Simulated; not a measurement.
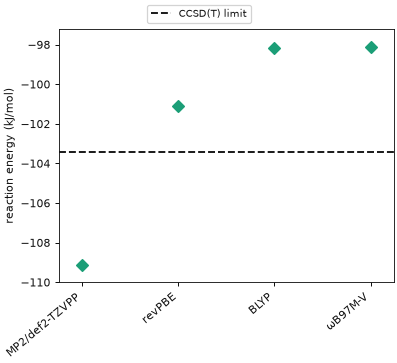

Electronic reaction energy of CH₇BSi (CB[SiH3]) + SiH₄S ([SiH3]S) → BSi₂H₇S ([SiH3]BS[SiH3]) + CH₄ (C) (SMILES in brackets) at several levels (functionals in def2-TZVPP unless a basis is named), isolated molecules at PBE0-D4 triple-zeta geometries, minima by their frequencies, no zero-point or thermal terms. The line is frozen-core CCSD(T) at the basis limit (MP2 extrapolated from triple and quadruple zeta, plus CCSD(T) less MP2 in a smaller set). No dispersion term is added to revPBE and BLYP. The distance of MP2/def2-TZVPP to the limit includes basis error.

Q: What range do the values span, the line included?

A: From −109.1 kJ/mol (MP2/def2-TZVPP) to −98.1 kJ/mol (ωB97M-V).

Q: What do zero-point energy and temperature add?

A: Zero-point change 7.0 kJ/mol; at 298.15 K and 1 bar the CCSD(T) limit plus thermal terms gives an enthalpy of reaction of −94.9 and a free energy of −85.4 kJ/mol (harmonic PBE0-D4 modes, ideal gas).

Caveats: one conformer of each flexible molecule.
